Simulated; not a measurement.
# HfTaO4: geometry relaxation (part 1 of 2)

System: HfTaO4 (P1, 18 atoms in the cell).
Method: DFT PBE, scalar-relativistic, plane waves, PAW, no spin polarisation.

The structure was built on a prototype by a generator; it need not be a known phase. It belongs to a series of runs on one base structure; here: elements placed on the fluorite lattice with unlike neighbours, relaxed further on a centred mesh. Figures and captions count atoms from 1; the log counts them from 0 in places.

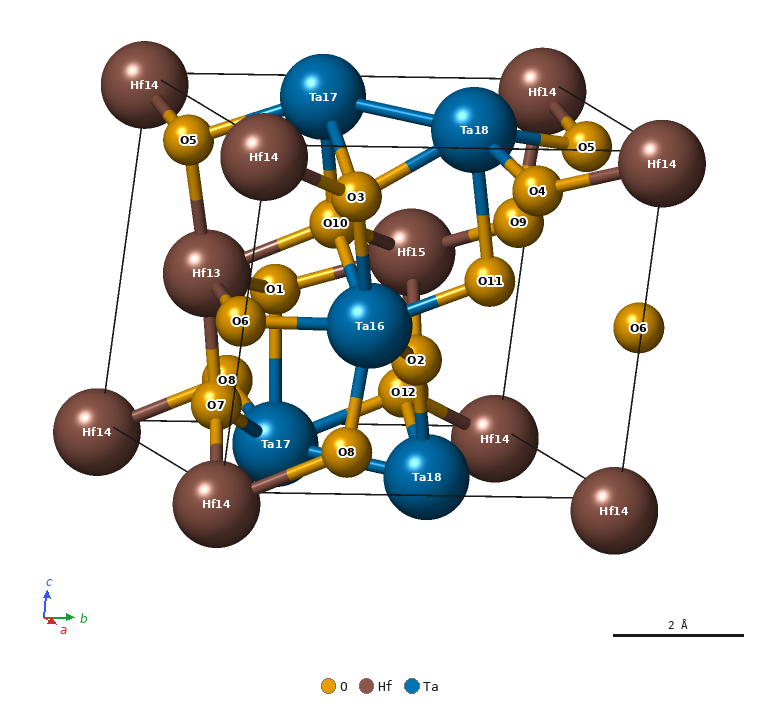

The input geometry (ball-and-stick view of the cell of the calculation, set on other vectors, seen slightly off an axis; atoms are numbered from 1 in the order of the input). An atom can appear more than once, as a periodic image.

Input file:
```yaml
crystal:
  lattice:
    - [5.1029417353, 2.5551074433, -2.1855614733]
    - [2.7294062332, 5.3513208807, 2.7825381987]
    - [5.2712452708, -2.4861638247, 2.591112163]
  atoms:
    - { symbol: O, position: [0.4840163733, 0.3313717194, 0.5787275886] }
    - { symbol: O, position: [0.8539968546, 0.588966907, 0.7005429959] }
    - { symbol: O, position: [0.9006898805, 0.3053590898, 0.1862520727] }
    - { symbol: O, position: [0.3545386473, 0.7131673606, 0.1332409884] }
    - { symbol: O, position: [0.5925028215, 0.9859012656, 0.1062851108] }
    - { symbol: O, position: [0.0920096945, 0.0321665518, 0.5332452154] }
    - { symbol: O, position: [0.2912291045, 0.0789240576, 0.823997342] }
    - { symbol: O, position: [0.6857054504, 0.2965965512, 0.8762352172] }
    - { symbol: O, position: [0.8607562694, 0.9012398305, 0.3646472452] }
    - { symbol: O, position: [0.1903557253, 0.3778684971, 0.3363417705] }
    - { symbol: O, position: [0.5682441397, 0.6839457705, 0.4324145434] }
    - { symbol: O, position: [0.1149028058, 0.6817132222, 0.8649677083] }
    - { symbol: Hf, position: [0.4489463433, 0.0521529693, 0.4732865796] }
    - { symbol: Hf, position: [0.9948480291, 0.9877820547, 0.0315785914] }
    - { symbol: Hf, position: [0.1903633822, 0.6773607685, 0.4768436537] }
    - { symbol: Ta, position: [0.8069982108, 0.3743426969, 0.5513542398] }
    - { symbol: Ta, position: [0.2947983233, 0.3196388691, 0.9830416631] }
    - { symbol: Ta, position: [0.7565869737, 0.6390827326, 0.0270241198] }
  symmetry: { detect: false }
basis:
  ecutwfc: 420
kpoints:
  mp_grid: { grid: [4, 4, 4] }
hamiltonian:
  xc: pbe
scf:
  occupations: { method: gaussian, width: 0.1 }
  lower_state_search: "off"
output:
  forces: true
  stress: true
  eigenvalues: true
relax:
  adjacent_minimum: "off"
  f_tol: 0.04
  max_steps: 25
  cell: { stress_tol: 0.3 }
```

Run on 4 threads of Intel Xeon @ 2.50GHz (Skylake/Cascade Lake), 189 GiB of memory available, shared host.

Launched with:
```bash
dft run input.yaml --threads 4 --pin off --max-ram 9216MiB --backend cpu --events-out ev --progress --plain --runs-dir out
```

The program's output:
```
Engine: dft, x86_64-unknown-linux-gnu
Pseudopotentials: kind: paw
Pseudopotential: O, paw, valence charge 6, recommended cutoff 420 eV (normal), O.paw
Pseudopotential: Hf, paw, valence charge 26, recommended cutoff 420 eV (normal), Hf.paw
Pseudopotential: Ta, paw, valence charge 13, recommended cutoff 420 eV (normal), Ta.paw
Functional definition: PBE
  parameter kappa = 0.804
  parameter beta = 0.06672455060314922
  exchange = pbe_x(kappa = kappa, mu = beta*pi^2/3)
  correlation = pbe_c(beta = beta)
Crystal: 18 atoms, lattice volume = 201.946 Å³
Basis set: ecut = 420 eV, 3947 PW (Γ), exchange–correlation on 90×90×90 points (8 copies of the dense FFT grid, shifted against one another)
Bands: 114, of which v1, the nominal top of the filled ones, is band 95 counted from 1 (94 counted from 0)
Symmetry: 1 space group operations
k-points: 36 of 64 (time reversal used)
Non-local potential: O, projectors of the file, l = 0: 2, l = 1: 2, l = 2: 1
Non-local potential: Hf, projectors of the file, l = 0: 3, l = 1: 2, l = 2: 2, l = 3: 3
Non-local potential: Ta, projectors of the file, l = 0: 3, l = 1: 2, l = 2: 2, l = 3: 1
PAW form: soft (Blöchl's): semilocal exchange-correlation on the pseudo side does not see the compensation charge
PAW one-centre angular grid: O, 110 points (default); XC on 64 Gauss nodes
PAW one-centre angular grid: Hf, 590 points (default); XC on 64 Gauss nodes
PAW one-centre angular grid: Ta, 590 points (default); XC on 64 Gauss nodes
Initial density: superposition of atomic densities (neutral atoms: chi_scale 0, normalization atom), corrected by the library's trained network
Initial wavefunctions: pseudopotential atomic-orbital guess
Functional: x = pbe(κ = 0.804, μ = 0.2195149727645171), c = pbe(β = 0.06672455060314922)
SCF iter   1: F=—  HF=-83792.424160 eV  |F-HF|=—  |Δ(HF+E_count)|=         —  Δρ=9.23e-3  dr2=2.55e-1  ethr=1.77e-3  ⟨swp⟩=5.2  Hψ=15575  notcnv=0
preconditioner: auto → LDOS  [metal: Δε(μ)=0.010 eV  Ē_g=15.499 eV  σ=0.100 eV  W_gap=0.06  n_scr=68 (ndim 8)  ℏωp=32.9 eV  f_vac=0.030  D(μ)=8.82/eV (n_scr^D=72)  β→1.0]
SCF iter   2: F=—  HF=-83792.397771 eV  |F-HF|=—  |Δ(HF+E_count)|=   2.64e-2  Δρ=6.16e-3  dr2=7.10e-2  ethr=1.35e-4  ⟨swp⟩=2.0  Hψ=8043  notcnv=0  defer=489
SCF iter   3: F=—  HF=-83792.381665 eV  |F-HF|=—  |Δ(HF+E_count)|=   1.61e-2  Δρ=2.34e-3  dr2=2.03e-2  ethr=3.76e-5  ⟨swp⟩=2.0  Hψ=6893  notcnv=0  defer=489
SCF iter   4: F=—  HF=-83792.379226 eV  |F-HF|=—  |Δ(HF+E_count)|=   2.44e-3  Δρ=1.42e-3  dr2=8.08e-3  ethr=1.07e-5  ⟨swp⟩=2.0  Hψ=5729  notcnv=0  defer=489
SCF iter   5: F=—  HF=-83792.378197 eV  |F-HF|=—  |Δ(HF+E_count)|=   1.03e-3  Δρ=8.87e-4  dr2=2.78e-3  ethr=4.28e-6  ⟨swp⟩=2.0  Hψ=5735  notcnv=0  defer=489
SCF iter   6: F=—  HF=-83792.377753 eV  |F-HF|=—  |Δ(HF+E_count)|=   4.44e-4  Δρ=4.39e-4  dr2=5.48e-4  ethr=1.47e-6  ⟨swp⟩=2.0  Hψ=5735  notcnv=0  defer=489
SCF iter   7: F=—  HF=-83792.377683 eV  |F-HF|=—  |Δ(HF+E_count)|=   7.08e-5  Δρ=1.93e-4  dr2=9.43e-5  ethr=2.90e-7  ⟨swp⟩=2.0  Hψ=5485  notcnv=0  defer=489
SCF iter   8: F=—  HF=-83792.377632 eV  |F-HF|=—  |Δ(HF+E_count)|=   5.07e-5  Δρ=7.44e-5  dr2=1.39e-5  ethr=4.99e-8  ⟨swp⟩=2.0  Hψ=5973  notcnv=0  defer=481
SCF iter   9: F=—  HF=-83792.377631 eV  |F-HF|=—  |Δ(HF+E_count)|=   1.18e-6  Δρ=3.23e-5  dr2=3.06e-6  ethr=7.35e-9  ⟨swp⟩=2.0  Hψ=6036  notcnv=0  defer=481
SCF iter  10: F=—  HF=-83792.377631 eV  |F-HF|=—  |Δ(HF+E_count)|=   8.53e-8  Δρ=2.20e-5  dr2=1.49e-6  ethr=1.62e-9  ⟨swp⟩=2.0  Hψ=5486  notcnv=0  defer=481
SCF iter  11: F=—  HF=-83792.377630 eV  |F-HF|=—  |Δ(HF+E_count)|=   6.41e-8  Δρ=1.60e-5  dr2=8.54e-7  ethr=7.91e-10  ⟨swp⟩=2.0  Hψ=5479  notcnv=0  defer=481
SCF iter  12: F=—  HF=-83792.377630 eV  |F-HF|=—  |Δ(HF+E_count)|=   7.78e-8  Δρ=8.73e-6  dr2=2.50e-7  ethr=4.52e-10  ⟨swp⟩=2.0  Hψ=5465  notcnv=0  defer=481
SCF iter  13: F=-83792.377630 eV  HF=-83792.377630 eV  |F-HF|=5.03e-8  |Δ(HF+E_count)|=   2.15e-8  Δρ=4.60e-6  dr2=5.85e-8  ethr=5.29e-11  ⟨swp⟩=9.5  Hψ=16545  notcnv=0
SCF 1 converged in 13 iterations: F = -83792.377630 eV  dr2 = 5.85e-8
  greatest PAW one-centre occupation: 0.999 electrons in one spin orbital (limit 2), on the Ta atom at site 15 (counted from 0), in its partial waves of l = 0
relax step   1: F+E_penalty+E_count = -83792.37763030 eV  Δ(F+E_penalty+E_count) = +0.000e0 eV  max|allowed force component| = 3.092e-2 eV/Å  Δτ_max = 0.0000 Å  P = +0.050 GPa  Ω = 201.946 Å³  (13 SCF iters, dr2 threshold 1.00e-7 eV, accepted)
Initial density: handed on by an earlier stage of this run
Initial wavefunctions: pseudopotential atomic-orbital guess (no wavefunctions were taken with the density)
iter 1 solved again at ethr=1.84e-8 eV; its pass at ethr=3.10e-3 eV (dr2=3.48e-5 eV) is discarded
SCF iter   1: F=—  HF=-83792.377660 eV  |F-HF|=—  |Δ(HF+E_count)|=         —  Δρ=5.44e-6  dr2=6.64e-8  ethr=1.84e-8  ⟨swp⟩=4.0  Hψ=28229  notcnv=0
preconditioner: auto → LDOS  [metal: Δε(μ)=0.019 eV  Ē_g=15.529 eV  σ=0.100 eV  W_gap=0.11  n_scr=68 (ndim 8)  ℏωp=32.9 eV  f_vac=0.031  D(μ)=8.76/eV (n_scr^D=72)  β→1.0]
SCF iter   2: F=—  HF=-83792.377630 eV  |F-HF|=—  |Δ(HF+E_count)|=   2.93e-5  Δρ=4.84e-6  dr2=4.30e-8  ethr=3.51e-11  ⟨swp⟩=2.9  Hψ=8334  notcnv=0
SCF iter   3: F=—  HF=-83792.377630 eV  |F-HF|=—  |Δ(HF+E_count)|=   1.12e-8  Δρ=2.93e-6  dr2=2.38e-8  ethr=2.27e-11  ⟨swp⟩=2.0  Hψ=7058  notcnv=0
SCF iter   4: F=—  HF=-83792.377630 eV  |F-HF|=—  |Δ(HF+E_count)|=  8.44e-10  Δρ=2.13e-6  dr2=1.07e-8  ethr=1.26e-11  ⟨swp⟩=2.0  Hψ=7022  notcnv=0
SCF iter   5: F=-83792.377630 eV  HF=-83792.377630 eV  |F-HF|=1.41e-9  |Δ(HF+E_count)|=   1.75e-9  Δρ=1.52e-6  dr2=3.77e-9  ethr=3.43e-12  ⟨swp⟩=5.0  Hψ=13655  notcnv=0
SCF 2 converged in 5 iterations: F = -83792.377630 eV  dr2 = 3.77e-9
relax step   2: F+E_penalty+E_count = -83792.37763034 eV  Δ(F+E_penalty+E_count) = -4.165e-8 eV  max|allowed force component| = 3.086e-2 eV/Å  Δτ_max = 0.0000 Å  P = +0.050 GPa  Ω = 201.946 Å³  stress off target by 1.72e-1 GPa  SCF on the basis re-selected at this cell (its energy is not comparable with the rows above)  (5 SCF iters)
```

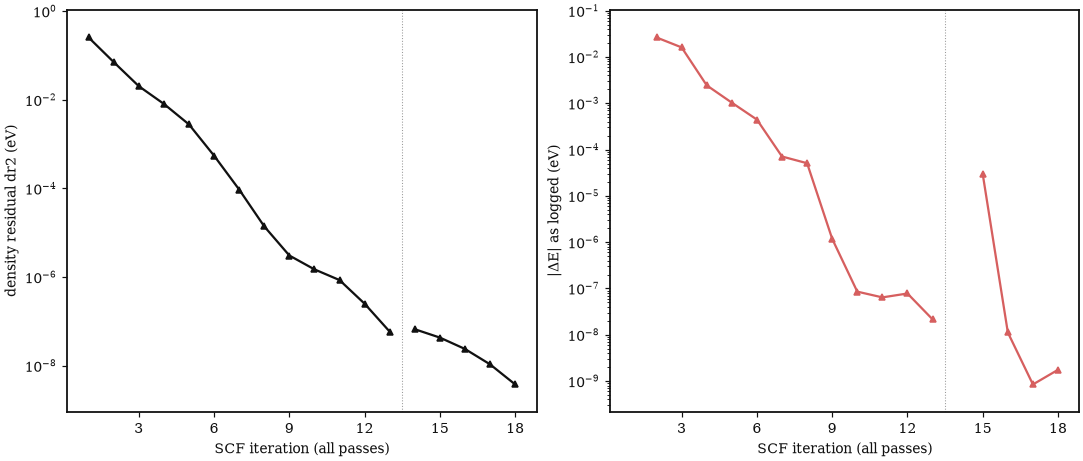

Convergence of the self-consistent field: density residual dr2 and size of the energy change against the SCF iteration. The dotted lines part the SCF passes of the relaxation: geometry steps, rejected trials and re-solves on a re-selected basis. The passes take 13 and 5 iterations.

```
basis re-selected at this cell: Δ(F+E_penalty+E_count) = -4.165e-8 eV, ΔP = -0.000 GPa vs the last step (what re-selecting the basis moved, of the pressure what is left beyond the Pulay correction that the steps carried, after the strain that the cell walked since its last selection, with what the two solves' SCF thresholds leave and, on support functions, any second-order correction that the steps lacked; it is no measure of the basis error at this ecutwfc). This SCF's stress stands 1.72e-1 GPa from its target on what of the cell is left free (relax.cell.stress_tol is 3.00e-1 GPa) and its largest allowed force component is 3.09e-2 eV/Å (relax.f_tol is 4.00e-2 eV/Å): within both
SCF converged after 5 iterations
Free energy (F): -83792.377630 eV
Harris-Foulkes:  -83792.377630 eV  (|F-HF|=1.41e-9)
Internal energy: -83792.333855 eV  (E = F + TS)
E sigma→0 (E₀):  -83792.355743 eV
Entropy (-TS):   -0.043776 eV (-2.432 meV/atom)
Fermi energy:    16.573028 eV
--- Per-component energies (eV) ---
  E_band       = -411.209758
  E_kinetic    = 4462.224681
  E_local      = -23332.664941  (includes V_loc(G=0)·N_el)
  E_nonlocal   = -3111.831885
  E_hartree    = 10300.269979
  E_xc         = -2439.466200
  E_vxc        = -2539.082423  (∫ρ·V_xc dr)
  E_paw        = -47867.612884  (= ΣΔE_a)
  E_vpaw       = 3509.575455  (= ΣTr[D̂ρ^β])
  E_aug_tail   = 0.030010  (compensation charges beyond the density's cutoff)
  E_ewald      = -21803.282614
  E_smearing   = -0.043776  (= −TS)
  E_closure    = 0.000000  (closes the sum)
  Σ components = -83792.377630   (vs F -83792.377630, Δ=0.00e0)
--- Forces (eV/Å), atoms counted from 1 ---
  atom   1  O     -0.00413105     0.01419156     0.01672412
  atom   2  O      0.01934546     0.00073221     0.02833815
  atom   3  O     -0.00019257    -0.01207337     0.00548818
  atom   4  O     -0.00472240     0.00132561    -0.00046101
  atom   5  O     -0.00146178    -0.00694085     0.00075151
  atom   6  O      0.01262260    -0.01041256    -0.02587120
  atom   7  O     -0.00452884    -0.01049099    -0.01080382
  atom   8  O      0.00931657    -0.00446403     0.00133769
  atom   9  O     -0.00627725     0.00523751     0.01067079
  atom  10  O     -0.02224293     0.00724242     0.01280667
  atom  11  O      0.01232573     0.00480723    -0.01574111
  atom  12  O     -0.01690421    -0.00272045     0.00722315
  atom  13  Hf    -0.01733002     0.00615978    -0.01206501
  atom  14  Hf     0.00102440    -0.00149484     0.00714441
  atom  15  Hf     0.00687433    -0.00614901     0.00409334
  atom  16  Ta    -0.01325827     0.00181147    -0.02220517
  atom  17  Ta     0.03085797     0.01090141     0.01077203
  atom  18  Ta    -0.00129831     0.00233789    -0.01821673
  max |Σ_I F_I| component: 1.94e-5 eV/Å
--- Stress (GPa, compression-positive) ---
        0.057379       0.058631       0.052739
        0.058631       0.047632       0.072187
        0.052739       0.072187       0.043555
  P = ⅓ Tr σ = 0.0495 GPa (0.495 kbar)
--- Band table (eV; the first three rows and the last of 36) ---
```

The PBE cell relaxation behind this (18 atoms in its input) took 1.7 min of wall time on 4 threads of Intel Xeon at 2.5 GHz (Skylake/Cascade Lake). The machine was shared, so the time is rough. The program was a development build.
